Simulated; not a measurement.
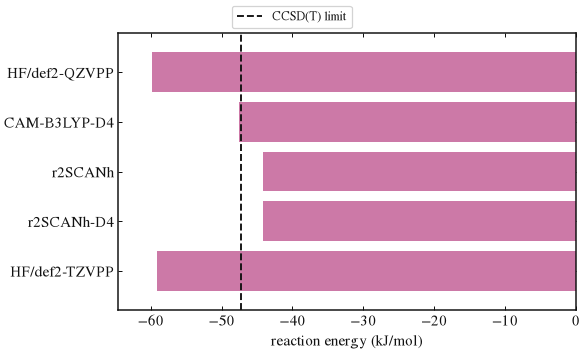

Electronic reaction energy of CH₄BGaO ([GaH2][CH]1BO1) + BNH₄ (BN) → GaBNH₅ (B[NH][GaH2]) + CH₃BO (B1CO1) (SMILES in brackets) at several levels (functionals in def2-TZVPP unless a basis is named), isolated molecules at PBE0-D4 triple-zeta geometries, minima by their frequencies, no zero-point or thermal terms. The line is frozen-core CCSD(T) at the basis limit (MP2 extrapolated from triple and quadruple zeta, plus CCSD(T) less MP2 in a smaller set). No dispersion term is added to r2SCANh.

**What range do the values span, the line included?**

From −59.8 kJ/mol (HF/def2-QZVPP) to −44.1 kJ/mol (r2SCANh-D4).

**What do zero-point energy and temperature add?**

Zero-point change 1.5 kJ/mol; at 298.15 K and 1 bar the CCSD(T) limit plus thermal terms gives an enthalpy of reaction of −47.0 and a free energy of −47.9 kJ/mol (harmonic PBE0-D4 modes, ideal gas).

Known limits of this run: no scalar relativity up to krypton; outer-core shells are correlated without core-valence functions, which makes the correlated values less sure.
